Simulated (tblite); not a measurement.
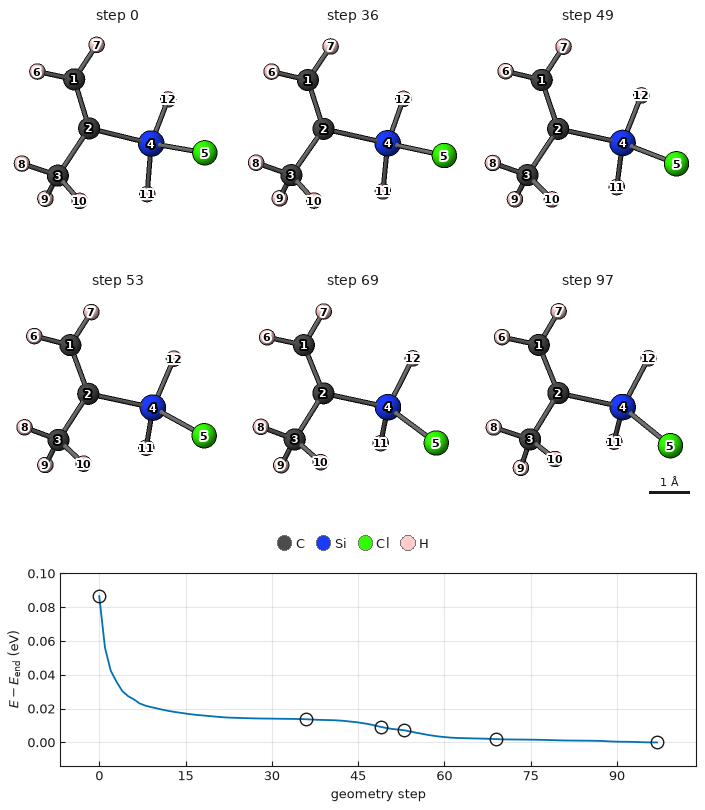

Frames of a relaxation of C₃H₇ClSi, marked on the history of the run. Style: ball-and-stick. Shown at a tilt.

Computed with GFN2-xTB geometry optimisation, gas phase in tblite 0.8.0. 

### What happens along the run?

Cl5 moves most after the best rigid fit: 0.75 Å. By element the largest moves are Cl 0.75 Å, H 0.58 Å, C 0.23 Å, Si 0.07 Å. Among the contacts that change: Si4–Cl5 2.061 → 2.023 Å, C2–Si4 1.865 → 1.891 Å, Si4–H11 1.488 → 1.464 Å, C1–H6 1.100 → 1.080 Å. Bond angles that change, for instance: C2–Si4–Cl5 102.8° → 108.5°, C2–C3–H10 112.3° → 110.1°. Among other motions, groups turn about C2–Si4 by about 30°. Over 97 geometry steps the energy falls by 0.087 eV. The run took 1.8 s on 1 thread of Intel(R) Xeon(R) Processor @ 2.50GHz, on a shared host. From step 0 to 36: Cl5 moves most (0.16 Å), energy −0.073 eV. From step 36 to 49: Cl5 moves most (0.22 Å), energy −0.005 eV. From step 49 to 53: Cl5 moves most (0.19 Å), energy −0.002 eV. From step 53 to 69: Cl5 moves most (0.20 Å), energy −0.005 eV. From step 69 to 97: H9 moves most (0.14 Å), energy −0.002 eV.

```json
{"step": "0", "E − E(0), eV": "0.0000"}
{"step": "1", "E − E(0), eV": "-0.0306"}
{"step": "2", "E − E(0), eV": "-0.0442"}
{"step": "3", "E − E(0), eV": "-0.0507"}
{"step": "4", "E − E(0), eV": "-0.0562"}
{"step": "5", "E − E(0), eV": "-0.0592"}
{"step": "6", "E − E(0), eV": "-0.0611"}
{"step": "7", "E − E(0), eV": "-0.0635"}
{"step": "8", "E − E(0), eV": "-0.0648"}
{"step": "9", "E − E(0), eV": "-0.0657"}
{"step": "10", "E − E(0), eV": "-0.0665"}
{"step": "15", "E − E(0), eV": "-0.0695"}
{"step": "19", "E − E(0), eV": "-0.0710"}
{"step": "24", "E − E(0), eV": "-0.0721"}
{"step": "28", "E − E(0), eV": "-0.0725"}
{"step": "33", "E − E(0), eV": "-0.0727"}
{"step": "37", "E − E(0), eV": "-0.0731"}
{"step": "42", "E − E(0), eV": "-0.0737"}
{"step": "47", "E − E(0), eV": "-0.0759"}
{"step": "51", "E − E(0), eV": "-0.0787"}
{"step": "56", "E − E(0), eV": "-0.0814"}
{"step": "60", "E − E(0), eV": "-0.0834"}
{"step": "65", "E − E(0), eV": "-0.0842"}
{"step": "70", "E − E(0), eV": "-0.0848"}
{"step": "74", "E − E(0), eV": "-0.0849"}
{"step": "79", "E − E(0), eV": "-0.0853"}
{"step": "83", "E − E(0), eV": "-0.0855"}
{"step": "88", "E − E(0), eV": "-0.0859"}
{"step": "92", "E − E(0), eV": "-0.0863"}
{"step": "97", "E − E(0), eV": "-0.0866"}
```
